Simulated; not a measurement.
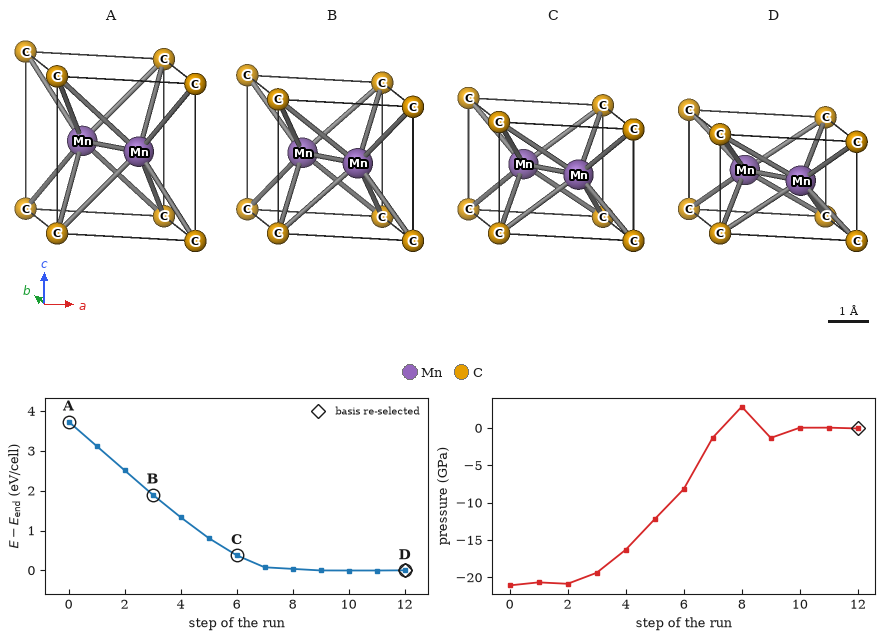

Frames of a relaxation of crystalline Mn₂C (a generated structure, set up in P6/mmm) (coarse preliminary run), marked on the history of the run. Style: ball-and-stick. Shown: the cell of the calculation, slightly off an axis.

All numbers below come from DFT PBE, scalar-relativistic, plane waves, PAW. Settings: plane-wave cutoff 420 eV; k-point mesh 6 × 6 × 4; occupations gaussian; smearing width 0.1 eV; collinear spin; cell and atoms relaxed; force threshold 0.04 eV/Å; at most 70 steps.

Describe the path.

Over 11 accepted moves (12 points after the start) the energy falls by 3.735 eV per cell of the calculation. All forces vanish by symmetry, so only the cell relaxes. The pressure goes from −21.07 to −0.06 GPa. The SCF was repeated once at an unchanged geometry on a basis and grid sized afresh for the cell, which shifted the energy by 4.5 meV per cell of the calculation at most. The atoms keep their places relative to the cell (all moves are under 0.005 Å). Cell: a = b 3.646 → 3.600 Å (−1.3 %), c 4.012 → 2.532 Å (−36.9 %). Volume −38.5 %. Near-neighbour distances that change, for instance: Mn–Mn 4.012 → 2.532 Å, C–Mn 2.908 → 2.434 Å, Mn–Mn 2.105 → 2.078 Å. The space group stays P6/mmm (No. 191). The program noted that the starting moments weren't kept. Cost: 68 s on 1 thread of Intel(R) Xeon(R) Platinum 8488C (Sapphire Rapids) (shared host), peak memory 0.37 GiB. Energy changes below include the shifts from bases selected anew. From step 0 to 3: volume −18.8 %, energy −1.833 eV per cell of the calculation. From step 3 to 6: volume −17.5 %, energy −1.523 eV per cell of the calculation. From step 6 to 12: volume −8.1 %, energy −0.379 eV per cell of the calculation.

```
step  E − E(0), meV/atom  pressure, GPa  volume, Å³/atom                      note
   0                0.00         -21.07           15.399                          
   1             -204.13         -20.66           14.339                          
   2             -407.68         -20.85           13.388                          
   3             -610.96         -19.38           12.499                          
   4             -800.16         -16.30           11.681                          
   5             -974.43         -12.20           10.929                          
   6            -1118.78          -8.18           10.312                          
   7            -1219.59          -1.29            9.693                          
   8            -1232.97           2.86            9.286                          
   9            -1245.99          -1.32            9.539                          
  10            -1246.52           0.05            9.469                          
  11            -1246.54           0.05            9.473                          
  12            -1245.04          -0.06            9.473  same geometry, new basis
```

Limits of the set-up: the k-point mesh may be coarse for a cell with partly filled bands.
